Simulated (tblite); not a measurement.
Geometry relaxation of PF5

System: PF5 (Phosphorus pentafluoride), SMILES F[P@TB1](F)(F)(F)F.
Method: GFN2-xTB geometry optimisation, gas phase (tblite 0.8.0).

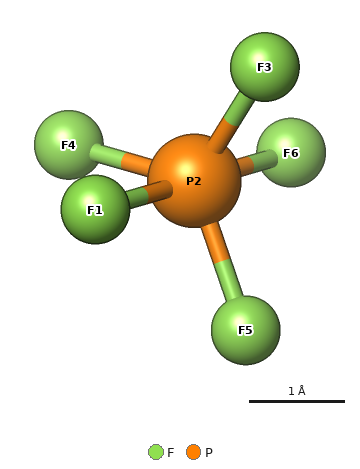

**Figure 1.** The structure as given in the input (ball-and-stick view, seen at a tilt; atoms are numbered from 1 in the order of the input). Bond lengths as drawn: F–P 1.66 to 1.69 Å.

## Input
```
{"job": {"kind": "relax", "xc": "GFN2-xTB", "basis": "xTB"}, "charge": 0, "multiplicity": 1}
F      1.671200     0.140400    -0.129200
P     -0.005400     0.004300    -0.011500
F     -0.156200     1.632800    -0.309900
F      0.165200    -0.532200     1.565700
F     -0.003200    -1.099000    -1.258900
F     -1.668600    -0.144300     0.122200
```

The first line tells a small driver script what to run in tblite; the rest is the geometry in Å.

Hardware: 1 CPU thread, shared host.

Run as:
```bash
OMP_NUM_THREADS=1 python <driver script> task.json out
```

## Output
```
step      E/eV     max force
  0    -716.92059    2.573
  1    -717.29197    1.889
  2    -717.52956    1.382
  3    -717.61339    0.308
  4    -717.61839    0.065
  5    -717.61857    0.037
  6    -717.61863    0.024
  7    -717.61866    0.010
  8    -717.61866    0.006
```

## Trajectory as extended XYZ (Å, eV, eV/Å), 9 frames, from step=0 to step=8
```
6
Properties=species:S:1:pos:R:3:forces:R:3 step=0 energy=-716.92059
F     1.6712    0.1404   -0.1292   -2.3670  -0.1850   0.1260
P    -0.0054    0.0043   -0.0115    0.2240  -0.1370   0.2660
F    -0.1562    1.6328   -0.3099    0.1800  -2.4080   0.4120
F     0.1652   -0.5322    1.5657   -0.2840   0.8280  -2.4200
F    -0.0032   -1.0990   -1.2589   -0.0120   1.6640   1.8280
F    -1.6686   -0.1443    0.1222    2.2580   0.2390  -0.2120
6
Properties=species:S:1:pos:R:3:forces:R:3 step=1 energy=-717.29197
F     1.6374    0.1378   -0.1274   -1.6940  -0.1380   0.0930
P    -0.0022    0.0024   -0.0077    0.1090  -0.0670   0.1270
F    -0.1536    1.5984   -0.3040    0.1400  -1.8240   0.3210
F     0.1612   -0.5204    1.5311   -0.2020   0.6060  -1.7780
F    -0.0034   -1.0752   -1.2327    0.0040   1.2480   1.3840
F    -1.6364   -0.1409    0.1191    1.6430   0.1760  -0.1480
6
Properties=species:S:1:pos:R:3:forces:R:3 step=2 energy=-717.52956
F     1.5450    0.1303   -0.1223    1.3260   0.1030  -0.1030
P     0.0038   -0.0013   -0.0008   -0.2830   0.1590  -0.3310
F    -0.1460    1.4989   -0.2865   -0.1010   0.9590  -0.1730
F     0.1502   -0.4873    1.4342    0.1420  -0.4450   1.3010
F    -0.0032   -1.0072   -1.1573    0.0190  -0.6940  -0.7810
F    -1.5467   -0.1313    0.1111   -1.1030  -0.0800   0.0880
6
Properties=species:S:1:pos:R:3:forces:R:3 step=3 energy=-717.61339
F     1.5833    0.1333   -0.1247   -0.1880  -0.0180  -0.0020
P    -0.0004    0.0011   -0.0056    0.0440  -0.0300   0.0610
F    -0.1491    1.5360   -0.2931    0.0080  -0.2870   0.0420
F     0.1546   -0.5008    1.4736   -0.0340   0.0980  -0.2900
F    -0.0031   -1.0329   -1.1859    0.0090   0.2020   0.2100
F    -1.5823   -0.1348    0.1142    0.1610   0.0350  -0.0210
6
Properties=species:S:1:pos:R:3:forces:R:3 step=4 energy=-717.61839
F     1.5777    0.1328   -0.1245    0.0190  -0.0010  -0.0120
P     0.0002    0.0007   -0.0049    0.0130  -0.0110   0.0220
F    -0.1487    1.5285   -0.2919   -0.0080  -0.0640   0.0030
F     0.1537   -0.4984    1.4665   -0.0070   0.0160  -0.0490
F    -0.0029   -1.0277   -1.1803    0.0090   0.0460   0.0380
F    -1.5769   -0.1340    0.1136   -0.0250   0.0140  -0.0030
6
Properties=species:S:1:pos:R:3:forces:R:3 step=5 energy=-717.61857
F     1.5775    0.1328   -0.1247    0.0360   0.0010  -0.0100
P     0.0004    0.0006   -0.0045    0.0010  -0.0040   0.0060
F    -0.1488    1.5269   -0.2917   -0.0090  -0.0240  -0.0030
F     0.1536   -0.4979    1.4652   -0.0010   0.0000  -0.0030
F    -0.0028   -1.0266   -1.1793    0.0070   0.0180   0.0090
F    -1.5768   -0.1337    0.1135   -0.0340   0.0100   0.0000
6
Properties=species:S:1:pos:R:3:forces:R:3 step=6 energy=-717.61863
F     1.5782    0.1328   -0.1250    0.0230   0.0000  -0.0060
P     0.0005    0.0004   -0.0043   -0.0020  -0.0010   0.0010
F    -0.1490    1.5260   -0.2917   -0.0070  -0.0070  -0.0050
F     0.1535   -0.4978    1.4648    0.0010  -0.0050   0.0100
F    -0.0026   -1.0260   -1.1789    0.0050   0.0060  -0.0020
F    -1.5775   -0.1334    0.1135   -0.0210   0.0070   0.0010
6
Properties=species:S:1:pos:R:3:forces:R:3 step=7 energy=-717.61866
F     1.5790    0.1328   -0.1252    0.0020  -0.0010  -0.0010
P     0.0005    0.0004   -0.0042   -0.0010  -0.0010   0.0010
F    -0.1492    1.5255   -0.2918   -0.0040   0.0010  -0.0050
F     0.1535   -0.4979    1.4649    0.0010  -0.0050   0.0090
F    -0.0024   -1.0256   -1.1787    0.0030   0.0010  -0.0050
F    -1.5782   -0.1332    0.1135   -0.0010   0.0050   0.0010
6
Properties=species:S:1:pos:R:3:forces:R:3 step=8 energy=-717.61866
F     1.5792    0.1328   -0.1252   -0.0020  -0.0010   0.0000
P     0.0005    0.0003   -0.0041    0.0000  -0.0010   0.0020
F    -0.1493    1.5255   -0.2920   -0.0030  -0.0010  -0.0050
F     0.1535   -0.4980    1.4650    0.0010  -0.0030   0.0040
F    -0.0023   -1.0256   -1.1788    0.0020   0.0020  -0.0030
F    -1.5784   -0.1330    0.1135    0.0030   0.0040   0.0010
```

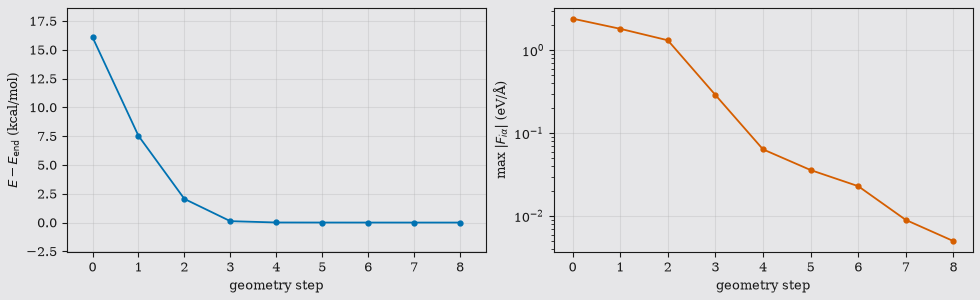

**Figure 2.** Progress of the relaxation, step by step (steps are counted from 0).

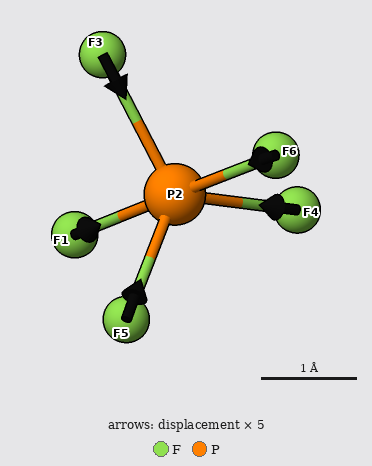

**Figure 3.** The starting structure with the displacements as black arrows, magnified 5 times (ball-and-stick view, seen at a tilt). The two geometries are laid on each other by the best rigid fit. After 8 geometry steps the energy has fallen by 16.1 kcal/mol. The largest force component goes from 2.4 to 0.005 eV/Å. The largest moves after the best rigid fit, 0.11 Å, are those of F3, F4 and F5. Largest moves by element: F 0.11 Å, P 0.01 Å. Among the contacts that change: P2–F4 1.675 → 1.559 Å, P2–F3 1.662 → 1.559 Å, F1–P2 1.686 → 1.589 Å, P2–F6 1.675 → 1.589 Å. (Atoms are counted from 1 in the order of the input.)

## Results in brief

- outcome: converged
- total energy: −717.6187 eV
- peak memory: 0.18 GiB
